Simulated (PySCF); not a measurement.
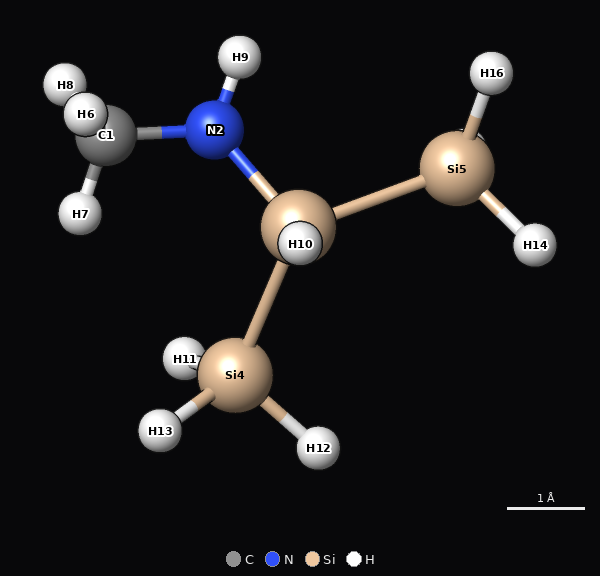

The structure as given in the input (ball-and-stick view, seen at a tilt; atoms are numbered from 1 in the order of the input). Bond lengths as drawn: C–H 1.09 to 1.10 Å, C–N 1.44 Å, H–N 1.01 Å, H–Si 1.46 to 1.49 Å, N–Si 1.73 Å and Si–Si 2.31 to 2.32 Å.

**Run report: CH₁₁NSi₃, NMR shielding calculation**

System: CH₁₁NSi₃.
Method: GIAO B3LYP/pcseg-1 NMR shielding, non-relativistic, gas phase (PySCF 2.14.0).

The geometry comes from this level: GFN2-xTB. It belongs to a series of runs on one base structure; here: B3LYP/pcseg-1; damp 0.3; conv 1e-07. Figures and captions count atoms from 1; the log counts them from 0 in places.

Input:
```
{"job": {"kind": "nmr", "xc": "B3LYP", "basis": "pcseg-1", "pop": false, "scf": {"damp": 0.3, "conv": 1e-07}}, "charge": 0, "multiplicity": 1}
C     -0.884749     2.104893    -0.552578
N      0.245453     1.239387    -0.323471
Si     0.153102    -0.214766     0.610044
Si    -1.577267    -1.471193    -0.289595
Si     2.290779    -1.092134     0.548661
H     -1.058357     2.798589     0.278777
H     -1.777430     1.493734    -0.675062
H     -0.737075     2.690139    -1.462956
H      1.104297     1.768599    -0.294935
H     -0.198716     0.090567     2.029098
H     -1.724287    -1.331491    -1.742079
H     -1.364646    -2.899923    -0.036050
H     -2.904607    -1.160708     0.258934
H      2.331790    -2.328602     1.332431
H      2.750054    -1.443743    -0.797589
H      3.344059    -0.234402     1.104960
```

The first line tells a small driver script what to run in PySCF; the rest is the geometry in Å.

Command:
```bash
OMP_NUM_THREADS=1 python <driver script> task.json out
```

What the program printed:
```
damping 0.30 in the first 6 cycles
final grid: 117072 points
cycle   1  E = -967.9296936497  dE =  3.739e-02  |g| = 3.837e-01  |ddm| = 3.833e+00
cycle   2  E = -967.9449456551  dE = -1.525e-02  |g| = 3.002e-01  |ddm| = 8.762e-01
cycle   3  E = -967.9506445903  dE = -5.699e-03  |g| = 2.613e-01  |ddm| = 7.034e-01
cycle   4  E = -967.9541366785  dE = -3.492e-03  |g| = 2.284e-01  |ddm| = 6.278e-01
cycle   5  E = -967.9570012872  dE = -2.865e-03  |g| = 2.011e-01  |ddm| = 5.501e-01
cycle   6  E = -967.9396875539  dE =  1.731e-02  |g| = 3.409e-01  |ddm| = 7.263e-01
cycle   7  E = -967.8964935475  dE =  4.319e-02  |g| = 5.671e-01  |ddm| = 1.083e+00
cycle   8  E = -967.9658374827  dE = -6.934e-02  |g| = 1.144e-02  |ddm| = 5.910e-01
cycle   9  E = -967.9658634544  dE = -2.597e-05  |g| = 6.208e-03  |ddm| = 2.203e-02
cycle  10  E = -967.9658736315  dE = -1.018e-05  |g| = 4.707e-04  |ddm| = 6.275e-03
cycle  11  E = -967.9658736924  dE = -6.094e-08  |g| = 1.523e-04  |ddm| = 1.094e-03
converged SCF energy = -967.9658736924

GIAO shielding tensors (ppm)
atom      isotropic    diamagn.    paramagn.     s11        s22        s33       span
  0 C      155.263     242.027     -86.763    133.545    141.430    190.815     57.270
  1 N      255.676     321.317     -65.640    218.904    252.077    296.048     77.145
  2 Si     383.342     881.783    -498.440    321.548    354.296    474.183    152.635
  3 Si     453.680     881.813    -428.133    429.941    460.642    470.458     40.517
  4 Si     454.241     881.674    -427.433    434.905    454.495    473.322     38.418
  5 H       28.861      27.956       0.905     24.010     26.677     35.897     11.887
  6 H       29.468      30.260      -0.792     24.746     29.652     34.005      9.260
  7 H       28.798      27.936       0.862     23.945     26.388     36.061     12.116
  8 H       32.343      33.650      -1.306     21.551     32.995     42.484     20.933
  9 H       26.532      30.102      -3.570     23.450     24.396     31.749      8.299
 10 H       28.504      30.569      -2.065     25.435     26.376     33.701      8.266
 11 H       28.712      29.902      -1.190     25.177     26.868     34.090      8.914
 12 H       28.362      29.946      -1.584     25.072     26.300     33.713      8.641
 13 H       28.714      29.738      -1.023     25.313     26.519     34.311      8.998
 14 H       28.590      30.427      -1.837     25.313     26.610     33.845      8.532
 15 H       28.569      30.036      -1.468     25.205     26.480     34.021      8.816
```

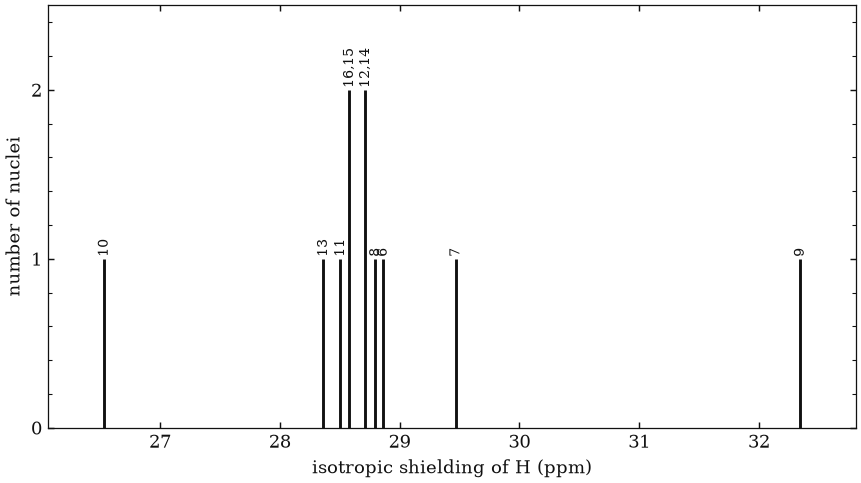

Isotropic shieldings of the hydrogen nuclei in this fixed geometry, labelled by atom number; shielding grows to the right, so chemical shift grows to the left. The least shielded is H10 (26.5 ppm), the most shielded H9 (32.3 ppm).

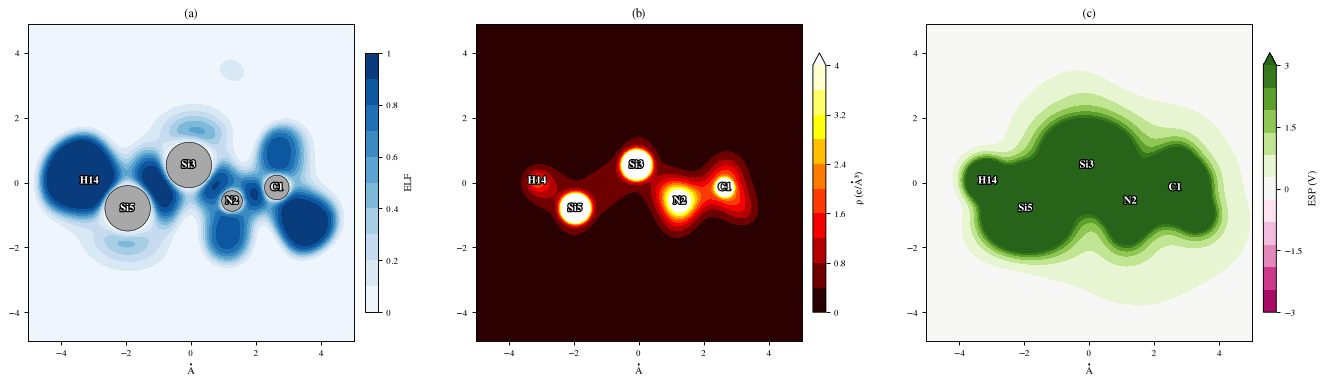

(a) ELF; (b) electron density; (c) electrostatic potential on the plane of atoms Si3, Si5 and H14. Grey discs, where drawn, cover atomic cores. The section cuts through C, N, Si and H sites. C–N (1.44 Å): ρ at the midpoint is about 1.9 e/Å³; the ELF peaks at about 0.90 between the atoms (localised, shared-pair bonding). Si–N (1.73 Å): ρ at the midpoint is about 1.1 e/Å³; the ELF peaks at about 0.90 between the atoms, which marks a shared but strongly polarised pair. Si–H (1.46 Å): ρ is about 0.79 e/Å³ halfway; the ELF climbs to about 1 towards the hydrogen, as it does in any bond to H. The potential has no marked negative region in this plane.

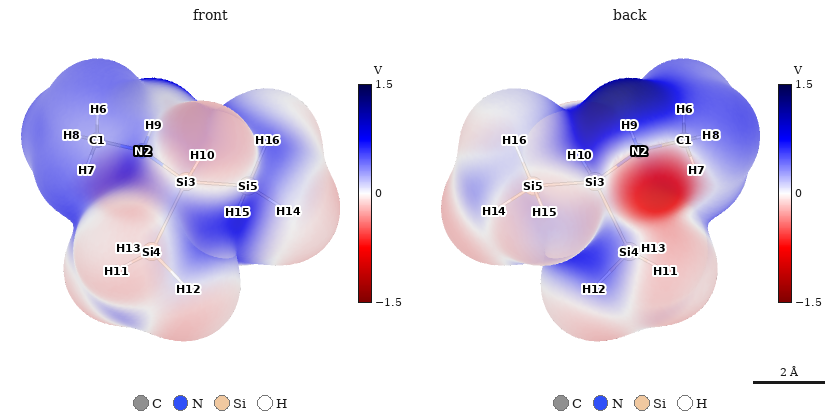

The electrostatic potential painted on the density surface at 0.001 e/bohr³, seen at a tilt and from behind; red is negative and blue positive. A positive charge is drawn to the negative regions and a negative charge to the positive ones.

Key numbers:

- outcome: converged
- total energy: −967.965874 hartree
- HOMO: −6.44 eV
- LUMO: −0.65 eV
- dipole moment: 1.42 D
- isotropic shielding, C: 155.3 ppm
- isotropic shielding, N: 255.7 ppm
- isotropic shielding, Si: 383.3 to 454.2 ppm
- isotropic shielding, H: 26.5 to 32.3 ppm
- hardware: 1 CPU thread, shared host
- wall time: 22 s
- peak memory: 0.74 GiB

Notes:

Settings chosen away from the usual ones: B3LYP/pcseg-1; damp 0.3; conv 1e-07.

Hardware: one thread of Arm Neoverse V1. The machine was shared with other jobs.
